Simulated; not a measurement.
## Geometry relaxation of SiCl$_{4}$F

The run: geometry relaxation of SiCl$_{4}$F, multiplicity 2. Method and program: UKS B3LYP-D4/def2-SVP.

The input holds or restrains some coordinates. It belongs to a series of runs on one base structure; here: pulled along the bonds that form and break, towards end B. Figures and captions count atoms from 1; the log counts them from 0 in places.

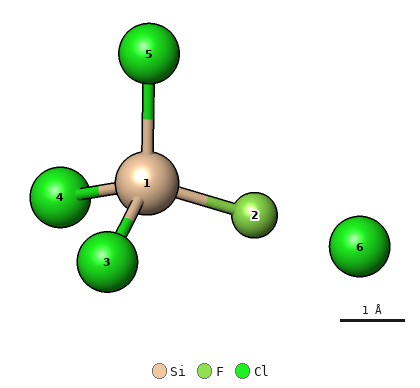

Figure 1. The structure as given in the input (ball-and-stick view, seen at a tilt; atoms are numbered from 1 in the order of the input).

Summary:

| quantity | value |
| --- | --- |
| outcome | converged under the restraints of the input |
| total energy | −60667.0735 eV |
| mean-field energy | −60666.6950 eV |
| ⟨S²⟩ | 0.752 |
| largest force (length of the vector) at the end, held atoms and coordinates included | 2.923 eV/Å |
| hardware | 4 threads of Arm Neoverse N1, 24 GiB of memory available, shared host |
| wall time | 31 s (CPU time 2 min) |
| peak memory | 0.38 GiB |

Input file:
```yaml
crystal:
  periodic: [false, false, false]
  atoms:
    - { symbol: Si, position_ang: [0.0, 0.0, 0.0] }
    - { symbol: F, position_ang: [0.0, 0.0, 1.84] }
    - { symbol: Cl, position_ang: [2.0086, 0.0, -0.7093] }
    - { symbol: Cl, position_ang: [-1.0032, 1.7381, -0.7093] }
    - { symbol: Cl, position_ang: [-1.0032, -1.7381, -0.7093] }
    - { symbol: Cl, position_ang: [0.0, 0.0, 3.64] }
magnetization:
  spin_polarized: true
  initial_magnetization: 1
basis:
  gaussian: { orbitals: def2-SVP }
hamiltonian:
  xc: b3lyp
  dispersion: d4
relax:
  f_tol: 0.15
  max_steps: 25
  restrain:
    - { distance: [1, 5], at: 1.5, k: 30.0 }
    - { distance: [0, 1], at: 2.79, k: 30.0 }
```

Launched with:
```bash
dft run input.yaml --threads 4 --pin off --max-ram 5120MiB --backend cpu --events-out ev --progress --plain --runs-dir out
```

What the program printed:
```
The last accepted step is kept in [file] (removed where the run ends without a failure and the disk answers)
Engine: dft, aarch64-unknown-linux-gnu
Functional definition: B3LYP
  parameter a0 = 0.2
  parameter ax = 0.72
  parameter ac = 0.81
  exchange = (1 - a0 - ax)*slater_x + ax*b88_x + a0*exact_x
  correlation = (1 - ac)*vwn_rpa_c + ac*lyp_c
999 factors; integrals over basis functions are off by at most 4.1e-4 eV
mean field evaluation 1: about -60666.2019 eV, gradient 2.0e1 eV
mean field evaluation 2: about -60662.8973 eV, gradient 3.5e1 eV
mean field evaluation 4: about -60668.1358 eV, gradient 1.5e0 eV
mean field evaluation 8: about -60668.1612 eV, gradient 3.6e-2 eV
mean field evaluation 16: about -60668.1612 eV, gradient 2.6e-5 eV
mean field -60668.16117375 eV, -2229.5138007789 hartree, gradient 2.6e-5 eV, S^2 0.752620; 0 other end points of the search recorded, 0 dependent functions left out
the calculation of the forces begins
reference -60668.16143205 eV, -2229.5138102710 hartree; 46, 45 occupied and 58, 59 virtual orbitals, 999 factors
relax step   1: F+E_penalty+E_count = -60668.58224880 eV  Δ(F+E_penalty+E_count) = +0.000e0 eV  max|allowed force component| = 8.653e0 eV/Å  E_restraint = 14.88750000 eV  max|allowed force component, restraints' pulls added| = 2.885e1 eV/Å  Δτ_max = 0.0000 Å  (33 SCF iters, accepted)
  distance F 1 - Cl 5 = 1.8000 Å
  distance Si 0 - F 1 = 1.8400 Å
these checks for a lower state are left out or cut short: starts, cluster_reference, orbital_swaps, neighbouring_geometries, increment
999 factors; integrals over basis functions are off by at most 4.4e-4 eV
mean field -60667.35435192 eV, -2229.4841506232 hartree, gradient 1.8e-5 eV, S^2 0.757114; 0 other end points of the search recorded, 0 dependent functions left out
the calculation of the forces begins
reference -60667.35461344 eV, -2229.4841602339 hartree; 46, 45 occupied and 58, 59 virtual orbitals, 999 factors
relax step   2: F+E_penalty+E_count = -60667.76634229 eV  Δ(F+E_penalty+E_count) = +8.159e-1 eV  max|allowed force component| = 5.201e0 eV/Å  E_restraint = 5.85281389 eV  max|allowed force component, restraints' pulls added| = 1.967e1 eV/Å  Δτ_max = 0.1923 Å  (40 SCF iters, accepted)
  distance F 1 - Cl 5 = 1.7619 Å
  distance Si 0 - F 1 = 2.2229 Å
these checks for a lower state are left out or cut short: starts, cluster_reference, orbital_swaps, neighbouring_geometries, increment
999 factors; integrals over basis functions are off by at most 5.9e-4 eV
mean field evaluation 32: about -60666.4558 eV, gradient 9.2e-4 eV
mean field -60666.45578273 eV, -2229.4511288148 hartree, gradient 1.6e-5 eV, S^2 0.752972; 0 other end points of the search recorded, 0 dependent functions left out
the calculation of the forces begins
reference -60666.45604550 eV, -2229.4511384715 hartree; 46, 45 occupied and 58, 59 virtual orbitals, 999 factors
relax step   3: F+E_penalty+E_count = -60666.85325198 eV  Δ(F+E_penalty+E_count) = +9.131e-1 eV  max|allowed force component| = 3.632e0 eV/Å  E_restraint = 0.75478588 eV  max|allowed force component, restraints' pulls added| = 5.719e0 eV/Å  Δτ_max = 0.1946 Å  (41 SCF iters, accepted)
  distance F 1 - Cl 5 = 1.6263 Å
  distance Si 0 - F 1 = 2.6046 Å
these checks for a lower state are left out or cut short: starts, cluster_reference, orbital_swaps, neighbouring_geometries, increment
999 factors; integrals over basis functions are off by at most 7.2e-4 eV
mean field -60666.58007175 eV, -2229.4556963520 hartree, gradient 2.6e-5 eV, S^2 0.752114; 0 other end points of the search recorded, 0 dependent functions left out
the calculation of the forces begins
reference -60666.58033844 eV, -2229.4557061527 hartree; 46, 45 occupied and 58, 59 virtual orbitals, 999 factors
relax step   4: F+E_penalty+E_count = -60666.95862161 eV  Δ(F+E_penalty+E_count) = -1.054e-1 eV  max|allowed force component| = 3.494e0 eV/Å  E_restraint = 0.11232428 eV  max|allowed force component, restraints' pulls added| = 9.185e-1 eV/Å  Δτ_max = 0.1946 Å  (39 SCF iters, accepted)
  distance F 1 - Cl 5 = 1.5858 Å
  distance Si 0 - F 1 = 2.7787 Å
these checks for a lower state are left out or cut short: starts, cluster_reference, orbital_swaps, neighbouring_geometries, increment
999 factors; integrals over basis functions are off by at most 6.5e-4 eV
mean field -60666.70254268 eV, -2229.4601970755 hartree, gradient 1.9e-5 eV, S^2 0.752288; 0 other end points of the search recorded, 0 dependent functions left out
the calculation of the forces begins
reference -60666.70281106 eV, -2229.4602069383 hartree; 46, 45 occupied and 58, 59 virtual orbitals, 999 factors
relax step   5: F+E_penalty+E_count = -60667.08150554 eV  Δ(F+E_penalty+E_count) = -1.229e-1 eV  max|allowed force component| = 2.541e0 eV/Å  E_restraint = 0.16504045 eV  max|allowed force component, restraints' pulls added| = 7.221e-1 eV/Å  Δτ_max = 0.2000 Å  (39 SCF iters, accepted)
  distance F 1 - Cl 5 = 1.6047 Å
  distance Si 0 - F 1 = 2.7840 Å
these checks for a lower state are left out or cut short: starts, cluster_reference, orbital_swaps, neighbouring_geometries, increment
999 factors; integrals over basis functions are off by at most 6.8e-4 eV
mean field -60666.69475536 eV, -2229.4599108967 hartree, gradient 8.8e-6 eV, S^2 0.752144; 0 other end points of the search recorded, 0 dependent functions left out
the calculation of the forces begins
reference -60666.69502343 eV, -2229.4599207483 hartree; 46, 45 occupied and 58, 59 virtual orbitals, 999 factors
relax step   6: F+E_penalty+E_count = -60667.07321973 eV  Δ(F+E_penalty+E_count) = +8.286e-3 eV  max|allowed force component| = 2.916e0 eV/Å  E_restraint = 0.14059990 eV  max|allowed force component, restraints' pulls added| = 3.563e-2 eV/Å  Δτ_max = 0.1060 Å  (36 SCF iters, accepted)
  distance F 1 - Cl 5 = 1.5968 Å
  distance Si 0 - F 1 = 2.7884 Å
999 factors; integrals over basis functions are off by at most 6.8e-4 eV
mean field evaluation 64: about -60666.6780 eV, gradient 7.5e-2 eV
```

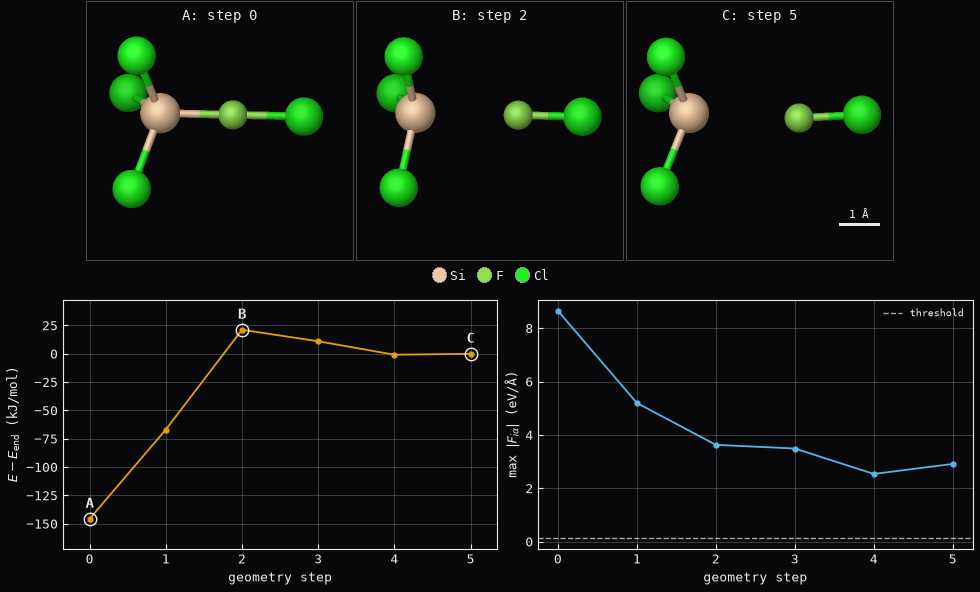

Figure 2. Frames of the restrained relaxation (ball-and-stick view, seen at a tilt) above the curves, on which the letters mark them (the first geometry is step 0 here and step 1 in the log).

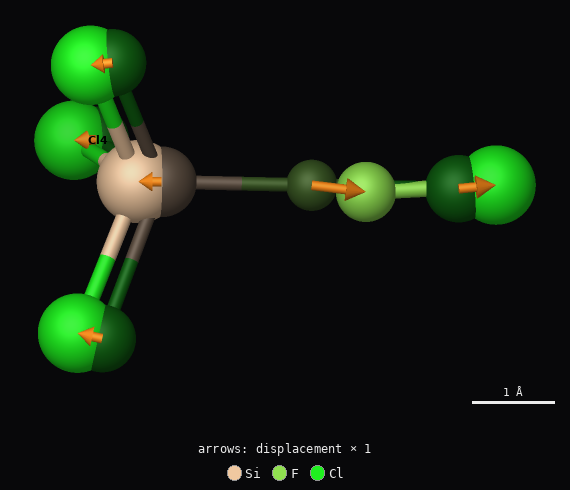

Figure 3. Start (faint) and end (solid) with the displacements as orange arrows, at true length (ball-and-stick view, seen at a tilt). The two geometries are laid on each other by the best rigid fit. The largest move after the best rigid fit is that of F2, 0.67 Å. Largest moves by element: F 0.67 Å, Cl 0.46 Å, Si 0.28 Å. Among the contacts that change: Si1–F2 1.840 → 2.788 Å, F2–Cl6 1.800 → 1.597 Å, Si1–Cl3 2.130 → 2.074 Å. Bonds break: Si1–F2 (1.84 → 2.79 Å). After 5 geometry steps the energy has risen by 145.6 kJ/mol. The largest force component goes from 8.7 to 2.9 eV/Å. (Atoms are counted from 1 in the order of the input.)

```
mean field -60666.69475536 eV, -2229.4599108967 hartree, gradient 8.8e-6 eV, S^2 0.752144; 1 other end points of the search recorded, 0 dependent functions left out
the calculation of the forces begins
reference -60666.69502343 eV, -2229.4599207483 hartree; 46, 45 occupied and 58, 59 virtual orbitals, 999 factors
Total energy: -60667.07348780 eV, -2229.4738290575 hartree
Atom 0 at     0.005180    -0.000000    -0.283129 Å, force     0.005516    -0.000000     0.012884 eV/Å
Atom 1 at     0.066792    -0.000000     2.504573 Å, force     0.213689     0.000000    -2.915511 eV/Å
Atom 2 at     1.947558     0.000000    -1.011601 Å, force     0.017759    -0.000000    -0.002744 eV/Å
Atom 3 at    -0.978900     1.689698    -0.977057 Å, force    -0.007268     0.010248     0.004517 eV/Å
Atom 4 at    -0.978900    -1.689698    -0.977057 Å, force    -0.007268    -0.010248     0.004517 eV/Å
Atom 5 at    -0.059531     0.000000     4.096371 Å, force    -0.222429    -0.000000     2.896338 eV/Å
Dipole moment:    -0.014117     0.000000     0.363935 e Å
```

Trajectory as extended XYZ (Å, eV, eV/Å), 6 frames, from step=1 to step=6:
```
6
Properties=species:S:1:pos:R:3:forces:R:3 step=1 energy=-60668.58225
Si    0.0000    0.0000    0.0000    0.0188   0.0000   0.3124
F     0.0000    0.0000    1.8400    0.0001   0.0000  -8.6528
Cl    2.0086    0.0000   -0.7093   -1.4650   0.0000   0.6885
Cl   -1.0032    1.7381   -0.7093    0.7231  -1.2527   0.6828
Cl   -1.0032   -1.7381   -0.7093    0.7231   1.2527   0.6828
Cl    0.0000    0.0000    3.6400   -0.0001   0.0000   6.2864
6
Properties=species:S:1:pos:R:3:forces:R:3 step=2 energy=-60667.76634
Si    0.0003    0.0000   -0.1906    0.0101   0.0000   1.7615
F     0.0002    0.0000    2.0323    0.0005   0.0000  -5.2010
Cl    1.9708    0.0000   -0.7611   -0.1657   0.0000  -0.0256
Cl   -0.9845    1.7060   -0.7613    0.0778  -0.1354  -0.0283
Cl   -0.9845   -1.7060   -0.7613    0.0778   0.1354  -0.0283
Cl   -0.0001    0.0000    3.7942   -0.0005   0.0000   3.5218
6
Properties=species:S:1:pos:R:3:forces:R:3 step=3 energy=-60666.85325
Si    0.0006    0.0000   -0.3778   -0.0037   0.0000   2.3537
F     0.0001    0.0000    2.2269    0.0006   0.0000  -3.6316
Cl    1.9802    0.0000   -0.7832    0.7666   0.0000  -0.7268
Cl   -0.9893    1.7144   -0.7835   -0.3815   0.6610  -0.7261
Cl   -0.9893   -1.7144   -0.7835   -0.3815  -0.6610  -0.7261
Cl   -0.0001    0.0000    3.8532   -0.0005   0.0000   3.4568
6
Properties=species:S:1:pos:R:3:forces:R:3 step=4 energy=-60666.95862
Si    0.0006    0.0000   -0.3573   -0.0023   0.0000   1.0138
F     0.0000    0.0000    2.4215    0.0000   0.0000  -3.4936
Cl    1.9954    0.0000   -0.9063   -0.0097   0.0000  -0.3381
Cl   -0.9969    1.7275   -0.9065    0.0060  -0.0102  -0.3373
Cl   -0.9969   -1.7275   -0.9065    0.0060   0.0102  -0.3373
Cl    0.0000    0.0000    4.0073   -0.0001   0.0000   3.4924
6
Properties=species:S:1:pos:R:3:forces:R:3 step=5 energy=-60667.08151
Si    0.0038    0.0000   -0.2533    0.0278   0.0000  -0.4148
F     0.1706    0.0000    2.5257    0.4589   0.0000  -2.5410
Cl    1.9319    0.0000   -1.0456   -0.0804   0.0000   0.1410
Cl   -0.9822    1.6827   -0.9874    0.0367  -0.0649   0.1464
Cl   -0.9822   -1.6827   -0.9874    0.0367   0.0649   0.1464
Cl   -0.1397    0.0000    4.1001   -0.4796   0.0000   2.5219
6
Properties=species:S:1:pos:R:3:forces:R:3 step=6 energy=-60667.07322
Si    0.0052    0.0000   -0.2831    0.0055   0.0000   0.0129
F     0.0668    0.0000    2.5046    0.2137   0.0000  -2.9155
Cl    1.9476    0.0000   -1.0116    0.0178   0.0000  -0.0027
Cl   -0.9789    1.6897   -0.9771   -0.0073   0.0102   0.0045
Cl   -0.9789   -1.6897   -0.9771   -0.0073  -0.0102   0.0045
Cl   -0.0595    0.0000    4.0964   -0.2224   0.0000   2.8963
```
